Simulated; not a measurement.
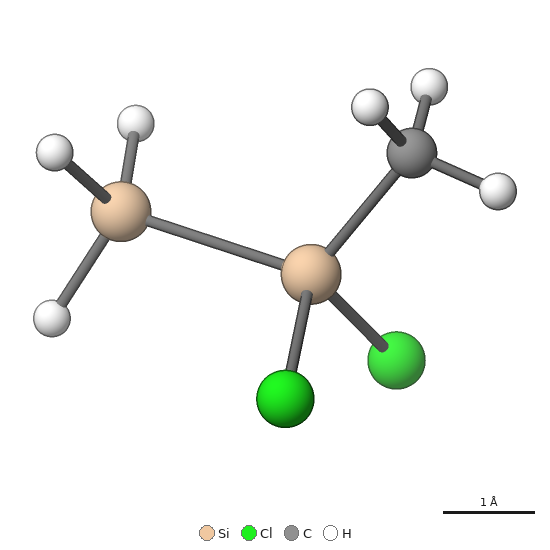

Every bond is drawn as one stick, whatever its order.

The geometry was computed by an optimisation with PBE0-D4/def2-TZVP.

Question: What is the molecular formula?

Answer: CH₆Cl₂Si₂, 11 atoms: 1 carbon, 6 hydrogen, 2 chlorine and 2 silicon.

Question: How many atoms are distinct by symmetry?

Answer: 8: 1 Si, 1 Si, 2 Cl, 1 C, 2 H, 1 H, 2 H, 1 H.

Question: What is the point group of this geometry?

Answer: Cs.

The parts below concern this one geometry. Atoms keep their numbers from picture to picture.

Electronic properties

Properties computed with RKS BHLYP-D4/def2-TZVPP.

Question: Give the dispersion correction at this level.

Answer: −45.4 kJ/mol.

Charges

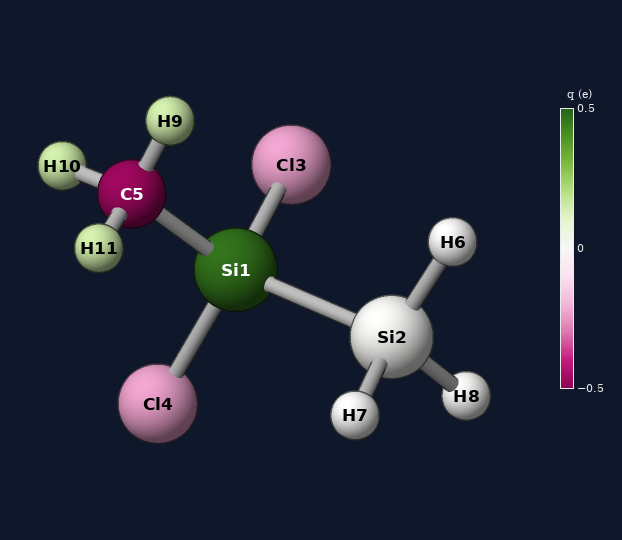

Atoms are coloured by their Mulliken charges. Method: RKS PBE0-D4/def2-TZVP.

Question: Which atom carries the highest charge (most positive or least negative)?

Answer: Si1 (0.47 e).

Question: And the lowest?

Answer: C5 (−0.47 e).

Give the Mulliken charges atom by atom.

| atom | value (e) |
| --- | --- |
| Si1 | 0.47 |
| Si2 | 0.01 |
| Cl3 | −0.23 |
| Cl4 | −0.23 |
| C5 | −0.47 |
| H6 | 0.00 |
| H7 | 0.00 |
| H8 | 0.01 |
| H9 | 0.15 |
| H10 | 0.16 |
| H11 | 0.15 |

Vibrations

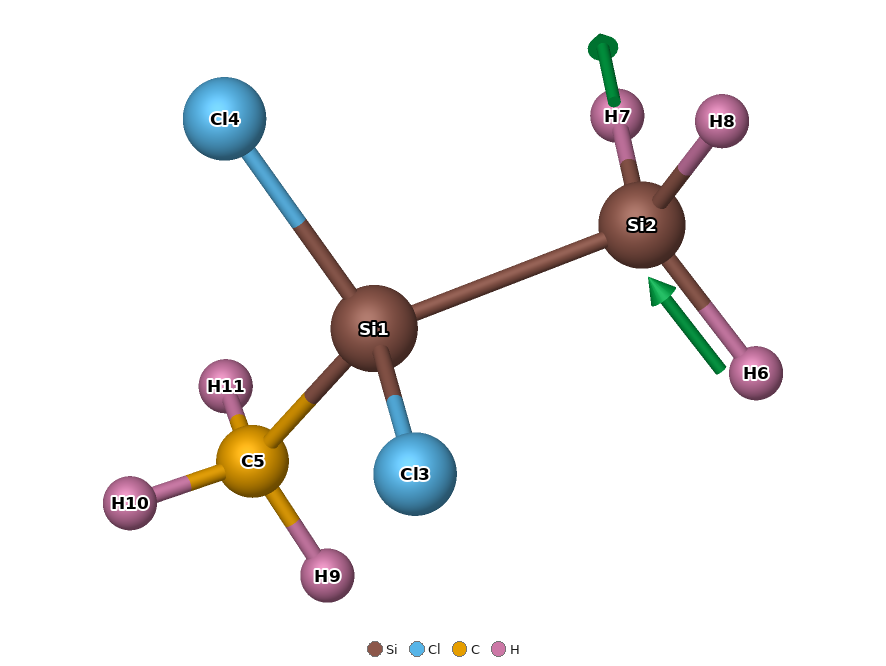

The arrows show one normal mode. Harmonic vibrations computed with RKS PBE0-D4/def2-TZVP at a stationary point of the same level.

Question: Describe the motion.

Answer: Mostly out-of-phase stretching of 2 Si–H bonds.

Question: Estimate its harmonic wavenumber.

Answer: 2230 cm⁻¹; it is mode 23 of 27 counted from the lowest.

Dipole moment

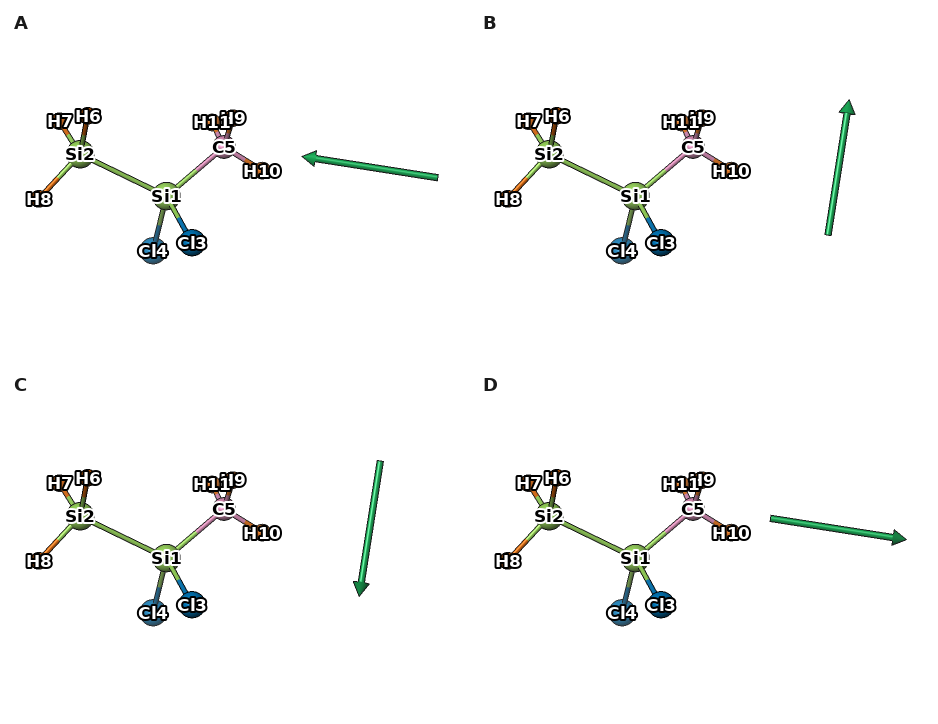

The same molecule four times, each with an arrow. Properties computed with RKS PBE0-D4/def2-TZVP.

Question: Which arrow points along the dipole moment, from the negative to the positive end?

Answer: B. The dipole moment is 1.98 D; it points from the side of Cl3, Cl4 to the side of H9, H11 (the outermost atoms at the two ends).

Mulliken values depend strongly on the basis set and can even reverse the polarity of a bond.

Wall-clock times with 11 atoms in the input: BHLYP-D4/def2-TZVPP, 3.3 s on 4 threads; PBE0-D4/def2-TZVP relaxation, 47 s on one NVIDIA H100 GPU, with 4 threads; PBE0-D4/def2-TZVP vibrational analysis, 2.6 min on one NVIDIA H100 GPU, with 4 threads. They ran on 4 threads of AMD EPYC 7R13, plus one NVIDIA H100 GPU for 2 of the runs. Launch command of the longest: `dft run in.yaml --threads 4 --pin off --events-out ev --progress --plain --max-ram 66560MiB --backend cuda --devices 0, --max-vram 37GiB`. The times give a sense of scale, and aren't a controlled comparison. The hosts and some GPUs were shared, and the program was a development build.
